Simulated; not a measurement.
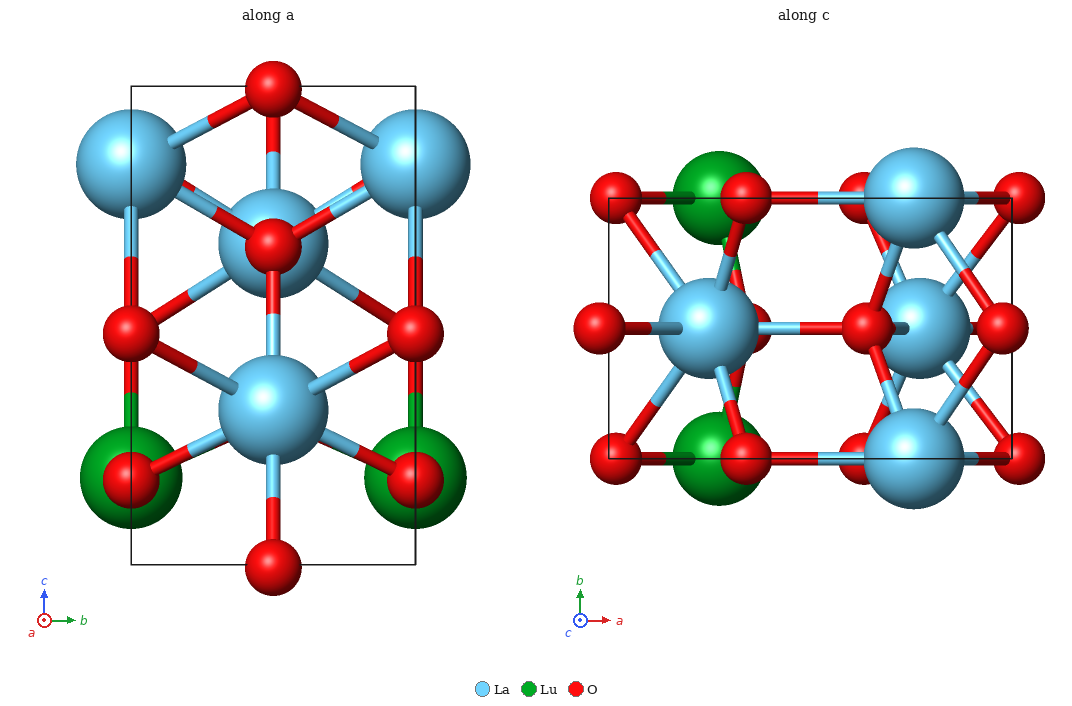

A ball-and-stick picture of a crystal structure, seen along the a axis and along the c axis. One simulation cell is outlined, and atoms on its boundary appear in each equivalent place.

The calculation's input:
```yaml
crystal:
  lattice:
    - [6.0549091134, 0.0, 0.0803333786]
    - [0.0, 3.9149328778, 0.0]
    - [0.0892016562, 0.0, 6.5883256793]
  atoms:
    - { symbol: La, position: [0.7720012412, 0.5, 0.3232642567] }
    - { symbol: Lu, position: [0.2740674443, 0.0, 0.1818229018] }
    - { symbol: O, position: [0.3402975005, 0.5, 0.3131217129] }
    - { symbol: O, position: [0.6330502834, 0.0, 0.1765373653] }
    - { symbol: O, position: [-0.0231292652, 0.5, -0.0061022156] }
    - { symbol: La, position: [0.7566226305, 0.0, 0.8370375551] }
    - { symbol: La, position: [0.247585635, 0.5, 0.6711004062] }
    - { symbol: O, position: [0.3409603298, 0.0, 0.8562169785] }
    - { symbol: O, position: [0.6409490292, 0.5, 0.6643671633] }
    - { symbol: O, position: [0.0175951713, 0.0, 0.4826338558] }
kpoints:
  mp_grid: { grid: [4, 6, 4] }
hamiltonian:
  xc: r2scan
scf:
  occupations: { method: fixed }
dielectric: {}
```

Electronic-structure method: DFT, r2SCAN, plane waves, PAW. Parameters: plane waves up to 500 eV, k-mesh 4×6×4, no spin polarisation.

Does it come out as a metal, or with a gap?

An insulator at this level, with a gap of 4.19 eV, indirect; the smallest direct gap is 4.42 eV.

What is the mean of the ε∞ tensor's diagonal?

ε∞ averages 4.4.

It goes back to a structure type filled with these elements by a generator (whether the compound takes this form wasn't checked). Earlier steps of the study may have refined or changed the cell and positions. An electronic-structure calculation with the program was run on it.

Run time: the run behind this (10 atoms in its input) took 1.7 min (wall time) on one NVIDIA H100 GPU, with 2 threads of AMD EPYC 7R13 (Zen 3). The host was shared with other jobs. The program was a development build.
